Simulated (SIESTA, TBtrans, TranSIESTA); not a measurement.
**Transport through Si chain with one Au atom in line**

Aim: the current through Si chain with one Au atom in line as the bias grows, with the potential solved under bias. The current runs along the third cell vector; the first and last atoms are layers of the leads.

Calculated with SIESTA 5.4.2, TranSIESTA 5.4.2 and TBtrans 5.4.2; PBEsol, numerical atomic orbitals (DZP), PseudoDojo norm-conserving files converted to PSML; Green functions with half-infinite leads, in the first sound run; inputs show where later runs differ.

## 1. Set-up

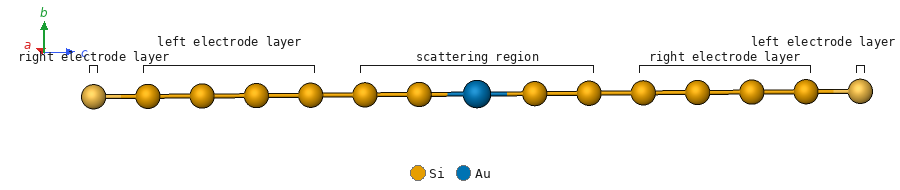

The starting structure, seen from the side, with the c axis across the page (silicon orange, gold blue). Some periodic images of atoms are drawn too.

The cell holds 13 atoms: 12 Si and 1 Au. Its edges and angles: a = 9.000 Å, b = 9.000 Å, c = 28.885 Å, α = 90.0°, β = 90.0°, γ = 90.0°. Regions: left electrode layer, 4 atoms (4 Si); scattering region, 5 atoms (4 Si and 1 Au); right electrode layer, 4 atoms (4 Si). Vacuum lies along a and b. The structure's axis is c.

As a file:

```cif
data_structure
_symmetry_space_group_name_H-M 'P 1'
_symmetry_Int_Tables_number 1
_cell_length_a 9.0000
_cell_length_b 9.0000
_cell_length_c 28.8848
_cell_angle_alpha 90.000
_cell_angle_beta 90.000
_cell_angle_gamma 90.000
_cell_volume 2339.67
loop_
_atom_site_label
_atom_site_type_symbol
_atom_site_fract_x
_atom_site_fract_y
_atom_site_fract_z
_atom_site_occupancy
Si1 Si 0.50000 0.50000 0.03808 1
Si2 Si 0.50000 0.50000 0.11425 1
Si3 Si 0.50000 0.50000 0.19041 1
Si4 Si 0.50000 0.50000 0.26658 1
Si5 Si 0.50000 0.50000 0.34274 1
Si6 Si 0.50000 0.50000 0.41891 1
Au7 Au 0.50000 0.50000 0.50000 1
Si8 Si 0.50000 0.50000 0.58109 1
Si9 Si 0.50000 0.50000 0.65726 1
Si10 Si 0.50000 0.50000 0.73342 1
Si11 Si 0.50000 0.50000 0.80959 1
Si12 Si 0.50000 0.50000 0.88575 1
Si13 Si 0.50000 0.50000 0.96192 1
```

## 2. Bulk run of the lead

The half-infinite leads enter through self-energies, which come from the Hamiltonian of one bulk principal layer. This run also gives the lead's Fermi level, to which the junction is matched.

ELEC.fdf reads:

```
SystemLabel ELEC
NumberOfAtoms 4
NumberOfSpecies 2
%block ChemicalSpeciesLabel
  1 14 Si
  2 79 Au
%endblock ChemicalSpeciesLabel
LatticeConstant 1.0 Ang
%block LatticeVectors
  9.000000 0.000000 0.000000
  0.000000 9.000000 0.000000
  0.000000 0.000000 8.800000
%endblock LatticeVectors
AtomicCoordinatesFormat Ang
%block AtomicCoordinatesAndAtomicSpecies
  4.500000 4.500000 1.100000 1
  4.500000 4.500000 3.300000 1
  4.500000 4.500000 5.500000 1
  4.500000 4.500000 7.700000 1
%endblock AtomicCoordinatesAndAtomicSpecies
XC.Functional GGA
XC.Authors PBEsol
PAO.BasisSize DZP
PAO.EnergyShift 0.01 Ry
PAO.SplitNorm 0.15
Mesh.Cutoff 300 Ry
ElectronicTemperature 300 K
Spin non-polarized
MaxSCFIterations 200
SCF.MustConverge true
SCF.DM.Tolerance 0.0001
SCF.H.Tolerance 0.001 eV
SCF.Mixer.Method Pulay
SCF.Mixer.Weight 0.1
SCF.Mixer.History 10
WriteMullikenPop 1
%block kgrid.MonkhorstPack
  1 0 0 0.0
  0 1 0 0.0
  0 0 36 0.0
%endblock kgrid.MonkhorstPack
Diag.ParallelOverK true
TS.HS.Save true
TS.DE.Save true
```

Command:

```bash
> OMP_NUM_THREADS=1 mpirun -n 2 siesta ELEC.fdf > main.lead.out
```

The log of the run:

```text
[set-up: chosen lines alone; mixer, timer, moment and ruler lines and repeats of a warning are left out throughout]
                           *  WELCOME TO SIESTA  *
reinit: Reading from file ELEC.fdf
reinit: System Label: ELEC
Semicore shell(s) with  8 electrons included in the valence for Au
%block PAO.Basis                 # Define Basis set
# WARNING: This information might be incomplete!
Si                    2                    # Species label, number of l-shells
 n=3   0   2                         # n, l, Nzeta
   5.392      3.854
   1.000      1.000
 n=3   1   2 P   1                   # n, l, Nzeta, Polarization, NzetaPol
   6.817      4.937
   1.000      1.000
Au                    5                    # Species label, number of l-shells
 n=5   0   1                         # n, l, Nzeta
   2.437
   1.000
 n=6   0   2                         # n, l, Nzeta
   6.081      4.409
   1.000      1.000
 n=5   1   1                         # n, l, Nzeta
   2.873
   1.000
 n=6   1   1                         # n, l, Nzeta
   6.081
   1.000
 n=5   2   2                         # n, l, Nzeta
   4.658      3.122
   1.000      1.000
%endblock PAO.Basis
siesta: System type = chain
initatomlists: Number of atoms, orbitals, and projectors:      4    52    72
redata: Spin configuration                          = none
redata: Mesh Cutoff                                 =   300.0000 Ry
redata: Max. number of SCF Iter                     =      200
Total number of electrons:    16.000000
siesta: k-grid: Number of k-points = 19
Attempting to read DM from file... Failed...
InitMesh: MESH = 96 x 96 x 96 = 884736
InitMesh: Mesh cutoff (required, used) =   300.000   314.456 Ry
[...]
iscf     Eharris(eV)        E_KS(eV)     FreeEng(eV)     dDmax    Ef(eV) dHmax(eV)
   scf:    1     -451.076775     -450.294990     -450.302601  1.244778 -4.649449  0.128864
   scf:    2     -450.298508     -450.296755     -450.304378  0.001728 -4.658681  0.115100
   scf:    3     -450.309297     -450.303389     -450.310991  0.014070 -4.732327  0.010015
   scf:    4     -450.303465     -450.303431     -450.311020  0.000910 -4.733198  0.003336
   scf:    5     -450.303443     -450.303439     -450.311014  0.000795 -4.736071  0.013247
   scf:    6     -450.303432     -450.303437     -450.311021  0.000512 -4.729825  0.000083
mix: Pulay -- inversion failed, > SVD [rank/size] 3 / 5
   scf:    7     -450.303437     -450.303437     -450.311021  0.000004 -4.729862  0.000001
SCF Convergence by DM+H criterion
max |DM_out - DM_in|         :     0.0000040002
max |H_out - H_in|      (eV) :     0.0000007405
SCF cycle converged after 7 iterations
[...]
siesta: E_KS(eV) =             -450.3034
[...]
Max    0.000000    constrained
[...]
siesta: Final energy (eV):
siesta:  Band Struct. =    -139.489418
siesta:       Kinetic =     156.533837
siesta:       Hartree =     327.859166
siesta:         Edftu =       0.000000
siesta:       Eso     =       0.000000
siesta:    Ext. field =       0.000000
siesta:         Exch. =    -138.820084
siesta:         Corr. =     -19.226911
siesta:     Bulk bias =       0.000000
siesta:   Exch.-corr. =    -158.046995
siesta:  Ion-electron =    -788.622801
siesta:       Ion-ion =      11.973356
siesta:       Ekinion =       0.000000
siesta: D3 dispersion =       0.000000
siesta:         Total =    -450.303437
siesta:         Fermi =      -4.729862
[...]
WARNING: BASIS_ENTHALPY and BASIS_HARRIS_ENTHALPY files are deprecated. They will be removed in future releases.
[...]
Mulliken Atomic Populations:
Atom #   charge [q] valence [e]  Species
     1    -0.000000    4.000000  Si
     2     0.000000    4.000000  Si
     3    -0.000000    4.000000  Si
     4     0.000000    4.000000  Si
--------------------
 Total    -0.000000
[...]
Job completed
Job completed
```

It took 9.9 s on 2 MPI ranks of Arm Neoverse N1, shared host; peak memory 0.44 GiB.

This step gave:

| Item | Value |
| --- | --- |
| free energy | -450.3110 eV |
| Fermi energy | -4.730 eV |
| orbitals | 52 |
| largest coupling past the next principal layer | 0 eV |

SIESTA lists orbital radii in bohr. The longest on the lead's atoms, 6.82 bohr, is 3.61 Å, so two such orbitals overlap up to 7.21 Å; the nearest atoms of layers two apart are 11.00 Å apart. The projectors of the pseudopotentials let the Hamiltonian reach a little farther than the overlap.

The open system couples each principal layer to its neighbours alone. The stored Hamiltonian has no element past the next layer.

## 3. The junction at zero bias, case first run

This step: PBEsol, numerical atomic orbitals (DZP), PseudoDojo norm-conserving files converted to PSML; open system by non-equilibrium Green functions (TranSIESTA 5.4.2).

Now the junction itself. A periodic cycle gives a start, then the density is found from Green functions with open boundaries, summed on a complex contour that starts below the deepest valence shell.

DEV.fdf reads:

```
SystemLabel DEV
NumberOfAtoms 13
NumberOfSpecies 2
%block ChemicalSpeciesLabel
  1 14 Si
  2 79 Au
%endblock ChemicalSpeciesLabel
LatticeConstant 1.0 Ang
%block LatticeVectors
  9.000000 0.000000 0.000000
  0.000000 9.000000 0.000000
  0.000000 0.000000 28.884800
%endblock LatticeVectors
AtomicCoordinatesFormat Ang
%block AtomicCoordinatesAndAtomicSpecies
  4.500000 4.500000 1.100000 1
  4.500000 4.500000 3.300000 1
  4.500000 4.500000 5.500000 1
  4.500000 4.500000 7.700000 1
  4.500000 4.500000 9.900000 1
  4.500000 4.500000 12.100000 1
  4.500000 4.500000 14.442400 2
  4.500000 4.500000 16.784800 1
  4.500000 4.500000 18.984800 1
  4.500000 4.500000 21.184800 1
  4.500000 4.500000 23.384800 1
  4.500000 4.500000 25.584800 1
  4.500000 4.500000 27.784800 1
%endblock AtomicCoordinatesAndAtomicSpecies
XC.Functional GGA
XC.Authors PBEsol
PAO.BasisSize DZP
PAO.EnergyShift 0.01 Ry
PAO.SplitNorm 0.15
Mesh.Cutoff 300 Ry
ElectronicTemperature 300 K
Spin non-polarized
MaxSCFIterations 200
SCF.MustConverge true
SCF.DM.Tolerance 0.002
SCF.H.Tolerance 0.03 eV
TS.SCF.DM.Tolerance 0.0001
TS.SCF.H.Tolerance 2.205e-04 Ry
SCF.Mixer.Method Pulay
SCF.Mixer.Weight 0.1
SCF.Mixer.History 10
WriteMullikenPop 1
%block kgrid.MonkhorstPack
  1 0 0 0.0
  0 1 0 0.0
  0 0 6 0.0
%endblock kgrid.MonkhorstPack
%block TS.Elecs
  Left
  Right
%endblock TS.Elecs
%block TS.Elec.Left
  HS ELEC.TSHS
  DM-init bulk
  chemical-potential Left
  semi-inf-direction -A3
  electrode-position 1
  bulk true
  Eta 0.0001 eV
  Out-of-core true
  tbt.Out-of-core false
%endblock TS.Elec.Left
%block TS.Elec.Right
  HS ELEC.TSHS
  DM-init bulk
  chemical-potential Right
  semi-inf-direction +A3
  electrode-position end -1
  bulk true
  Eta 0.0001 eV
  Out-of-core true
  tbt.Out-of-core false
%endblock TS.Elec.Right
%block TS.ChemPots
  Left
  Right
%endblock TS.ChemPots
%block TS.ChemPot.Left
  mu V/2
  contour.eq
    begin
      C-Left
      T-Left
    end
%endblock TS.ChemPot.Left
%block TS.Contour.C-Left
  part circle
  from -130.0 eV + V/2 to -10 kT + V/2
  points 40
  method g-legendre
%endblock TS.Contour.C-Left
%block TS.Contour.T-Left
  part tail
  from prev to inf
  points 10
  method g-fermi
%endblock TS.Contour.T-Left
%block TS.ChemPot.Right
  mu -V/2
  contour.eq
    begin
      C-Right
      T-Right
    end
%endblock TS.ChemPot.Right
%block TS.Contour.C-Right
  part circle
  from -130.0 eV - V/2 to -10 kT - V/2
  points 40
  method g-legendre
%endblock TS.Contour.C-Right
%block TS.Contour.T-Right
  part tail
  from prev to inf
  points 10
  method g-fermi
%endblock TS.Contour.T-Right
TS.Elecs.Neglect.Principal true
TS.Contours.Eq.Pole 2.5 eV
%block TS.Contours.nEq
  neq
%endblock TS.Contours.nEq
%block TS.Contour.nEq.neq
  part line
  from -|V|/2 - 5 kT to |V|/2 + 5 kT
  delta 0.02 eV
  method mid-rule
%endblock TS.Contour.nEq.neq
SaveElectrostaticPotential true
DM.UseSaveDM true
SolutionMethod transiesta
TS.Voltage 0 eV
TS.SCF.dQ.Converge false
TS.Contours.nEq.Eta 0.005 eV
```

Command:

```bash
> OMP_NUM_THREADS=1 mpirun -n 2 siesta DEV.fdf > main.scf0.out
```

The log of the run:

```text
[set-up: chosen lines alone; mixer, timer, moment and ruler lines and repeats of a warning are left out throughout]
                           *  WELCOME TO SIESTA  *
reinit: Reading from file DEV.fdf
reinit: System Label: DEV
Semicore shell(s) with  8 electrons included in the valence for Au
# WARNING: This information might be incomplete!
siesta: System type = chain
initatomlists: Number of atoms, orbitals, and projectors:     13   175   241
redata: Spin configuration                          = none
redata: Mesh Cutoff                                 =   300.0000 Ry
redata: Max. number of SCF Iter                     =      200
Total number of electrons:    67.000000
siesta: k-grid: Number of k-points = 4
ts: Voltage                                         =    0.0000 Volts
ts: Electronic temperature                          =  300.000000 K
ts: Solution method                                 =    BTD
ts:           >> Electrodes <<
ts: >> Left
ts:   Semi-infinite direction for electrode         = negative wrt. E3
ts:   Chemical shift                                =    0.000000 eV
ts:   Electronic temperature                        =  300.000000 K
ts:   Bulk H, S in electrode region                 =    T
ts: >> Right
ts:   Semi-infinite direction for electrode         = positive wrt. E3
ts:   Chemical shift                                =    0.000000 eV
ts:   Electronic temperature                        =  300.000000 K
ts:   Bulk H, S in electrode region                 =    T
ts:            >> Residual contour <<
ts:    Number of poles                              =   16
ts:          >> Equilibrium contour <<
 Left principal cell is perfect!
 Right principal cell is perfect!
Attempting to read DM, EDM from TSDE file... Failed...
Attempting to read DM from file... Failed...
transiesta: Initialization run using siesta
InitMesh: MESH = 96 x 96 x 320 = 2949120
InitMesh: Mesh cutoff (required, used) =   300.000   314.456 Ry
[...]
iscf     Eharris(eV)        E_KS(eV)     FreeEng(eV)     dDmax    Ef(eV) dHmax(eV)
   scf:    1    -3902.009930    -4876.048481    -4876.069428  2.000000 -3.744043169.344390
   scf:    2    -2974.524368    -4771.751831    -4771.786139  1.743023 -6.218294143.779632
   scf:    3    -5445.290924    -5332.540006    -5332.570677  0.546836 -4.537432 26.236223
   scf:    4    -5368.331345    -5355.783061    -5355.813273  0.259277 -4.659353 13.239227
   scf:    5    -5360.767011    -5358.898729    -5358.930477  0.098545 -4.644834  6.438283
   scf:    6    -5359.692148    -5359.331222    -5359.364262  0.028331 -4.660940  4.629951
   scf:    7    -5359.424647    -5359.675226    -5359.710811  0.051996 -4.669452  1.937461
   scf:    8    -5359.716913    -5359.718809    -5359.754770  0.032859 -4.713223  2.015740
   scf:    9    -5359.718594    -5359.755430    -5359.791265  0.028813 -4.739606  0.635678
   scf:   10    -5359.776953    -5359.769049    -5359.804893  0.004189 -4.737863  0.253417
   scf:   11    -5359.755000    -5359.767283    -5359.802585  0.011687 -4.738300  0.663428
   scf:   12    -5359.753039    -5359.768670    -5359.804373  0.017099 -4.740281  0.540386
   scf:   13    -5359.773447    -5359.774012    -5359.809521  0.005207 -4.742292  0.076194
   scf:   14    -5359.773892    -5359.774037    -5359.809599  0.001248 -4.741797  0.036083
   scf:   15    -5359.774158    -5359.774110    -5359.809637  0.001463 -4.742309  0.005841
SCF Convergence by DM+H criterion
max |DM_out - DM_in|         :     0.0014631241
max |H_out - H_in|      (eV) :     0.0058410748
SCF cycle converged after 15 iterations
[...]
*  WELCOME TO TRANSIESTA  *
[...]
transiesta: Initializing bulk DM in electrodes.
[...]
transiesta: Charge distribution, target =     67.00000
Total charge                  [Q]  :     66.99098
Device                        [D]  :     33.66264
Left                          [E1] :    14.64289
Left                 / device [C1] :     1.34272
Right                         [E2] :    14.64289
Right                / device [C2] :     1.34272
Other                         [O]  :      1.35711
Excess charge                [dQ]  : -9.02190E-03
ts-q:         D        E1        C1        E2        C2         dQ
ts-q:    34.135    14.643     1.416    14.643     1.416  0.611E+00
[...]
iscf     Eharris(eV)        E_KS(eV)     FreeEng(eV)     dDmax    Ef(eV) dHmax(eV)
ts-scf:    1    -5813.114894    -5808.881530    -5808.881530  0.153000 -4.742309  2.917297
ts-q:    32.875    14.643     1.271    14.643     1.271 -0.939E+00
ts-scf:    2    -5777.900462    -5796.312491    -5796.312491  0.220767 -4.742309  4.797985
ts-q:    33.740    14.643     1.355    14.643     1.355  0.933E-01
ts-scf:    3    -5811.994861    -5804.841233    -5804.841233  0.131998 -4.742309  0.549553
ts-q:    33.671    14.643     1.348    14.643     1.348  0.107E-01
ts-scf:    4    -5803.630009    -5804.243989    -5804.243989  0.011806 -4.742309  0.102272
ts-q:    33.654    14.643     1.340    14.643     1.340 -0.233E-01
ts-scf:    5    -5803.531388    -5803.890997    -5803.890997  0.011080 -4.742309  0.090791
ts-q:    33.755    14.643     1.352    14.643     1.352  0.102E+00
ts-scf:    6    -5805.857187    -5804.888227    -5804.888227  0.017661 -4.742309  0.562460
ts-q:    33.709    14.643     1.344    14.643     1.344  0.397E-01
ts-scf:    7    -5803.826342    -5804.361404    -5804.361404  0.011648 -4.742309  0.250942
ts-q:    33.614    14.643     1.328    14.643     1.328 -0.871E-01
ts-scf:    8    -5802.145526    -5803.280143    -5803.280143  0.022494 -4.742309  0.381977
ts-q:    33.667    14.643     1.342    14.643     1.342 -0.640E-02
ts-scf:    9    -5804.815744    -5804.047351    -5804.047351  0.019085 -4.742309  0.029071
ts-q:    33.657    14.643     1.342    14.643     1.342 -0.164E-01
ts-scf:   10    -5803.922207    -5803.985599    -5803.985599  0.000766 -4.742309  0.078728
ts-q:    33.656    14.643     1.339    14.643     1.339 -0.236E-01
ts-scf:   11    -5803.770344    -5803.878649    -5803.878649  0.003594 -4.742309  0.080923
ts-q:    33.663    14.643     1.339    14.643     1.339 -0.159E-01
ts-scf:   12    -5803.975950    -5803.926799    -5803.926799  0.000611 -4.742309  0.037249
ts-q:    33.669    14.643     1.340    14.643     1.340 -0.860E-02
ts-scf:   13    -5804.039296    -5803.982616    -5803.982616  0.000968 -4.742309  0.000538
ts-q:    33.669    14.643     1.340    14.643     1.340 -0.870E-02
ts-scf:   14    -5803.981609    -5803.982118    -5803.982118  0.000008 -4.742309  0.000110
SCF Convergence by DM+H criterion
max |DM_out - DM_in|         :     0.0000076621
max |H_out - H_in|      (eV) :     0.0001095797
     Q(TS) - Q(dev)          :    -0.0086959501
SCF cycle converged after 14 iterations
[...]
siesta: E_KS(eV) =            -5360.2652
[...]
Max    0.832156    constrained
[...]
Max    0.832156    constrained
[...]
transiesta: Charge distribution, target =     67.00000
Total charge                  [Q]  :     66.99130
Device                        [D]  :     33.66907
Left                          [E1] :    14.64289
Left                 / device [C1] :     1.33967
Right                         [E2] :    14.64289
Right                / device [C2] :     1.33967
Other                         [O]  :      1.35711
Excess charge                [dQ]  : -8.69595E-03
[...]
siesta: Final energy (eV):
siesta:  Band Struct. =   -1106.353236
siesta:       Kinetic =    1624.790569
siesta:       Hartree =    3957.009307
siesta:         Edftu =       0.000000
siesta:       Eso     =       0.000000
siesta:    Ext. field =       0.000000
siesta:         Exch. =   -1055.329380
siesta:         Corr. =    -100.416055
siesta:     Bulk bias =       0.000000
siesta:   Exch.-corr. =   -1155.745434
siesta:  Ion-electron =   -9651.646776
siesta:       Ion-ion =    -134.672881
siesta:       Ekinion =       0.000000
siesta: D3 dispersion =       0.000000
siesta:         Total =   -5360.265216
ts:         E-dN  =       0.000000
ts:     Band Stru =    -841.075498
ts:       Kinetic =    1320.408615
ts:      Ion-elec =   -9790.981725
ts:         Total =   -5803.982118
siesta:         Fermi =      -4.742309
siesta: Atomic forces (eV/Ang):
siesta:      1    0.000000    0.000000    0.002107
siesta:      2   -0.000000    0.000000    0.003120
siesta:      3   -0.000000   -0.000000    0.000580
siesta:      4   -0.000000   -0.000000    0.345124
siesta:      5    0.000000   -0.000000    0.832156
siesta:      6   -0.000000    0.000000   -0.445161
siesta:      7    0.000000   -0.000000    0.000003
siesta:      8   -0.000000   -0.000000    0.445162
siesta:      9   -0.000000   -0.000000   -0.832155
siesta:     10    0.000000    0.000000   -0.345125
siesta:     11    0.000000    0.000000   -0.000581
siesta:     12    0.000000    0.000000   -0.003121
siesta:     13   -0.000000   -0.000000   -0.002108
siesta: ----------------------------------------
siesta:    Tot    0.000000   -0.000000   -0.000001
[...]
WARNING: BASIS_ENTHALPY and BASIS_HARRIS_ENTHALPY files are deprecated. They will be removed in future releases.
[...]
Mulliken Atomic Populations:
Atom #   charge [q] valence [e]  Species
     1    -0.000000    4.000000  Si
     2     0.000000    4.000000  Si
     3    -0.000200    4.000200  Si
     4     0.008917    3.991083  Si
     5    -0.034211    4.034211  Si
     6    -0.058411    4.058411  Si
     7     0.176503   18.823497  Au
     8    -0.058411    4.058411  Si
     9    -0.034210    4.034210  Si
    10     0.008917    3.991083  Si
    11    -0.000200    4.000200  Si
    12     0.000000    4.000000  Si
    13     0.000000    4.000000  Si
--------------------
 Total     0.008696
[...]
dhscf: Vacuum level (max, mean) =   -0.043489   -0.107235 eV
[...]
Job completed
Job completed
```

Wall time 77 s (2 MPI ranks); peak memory 0.79 GiB.

This step gave:

| Quantity | Value |
| --- | --- |
| orbitals | 175 |
| excess charge of the open region | -0.0087 e |

The open region is not held to a fixed charge; it ends 0.0087 electron under neutrality, which is small.

[end of part 1 of 4]

[Logs are printed without paths, hosts, clocks, repeated set-up lines and the standing remarks that a program may print on its own settings, such as how far it seeks lower states.]

[Hosts, paths, dates, database ids (printed as entryN), source tags and the programs' standing remarks are cut or masked in the printed files.]

[The hand estimate by Mott's formula is printed only where it lies within 25 % of the full integral.]
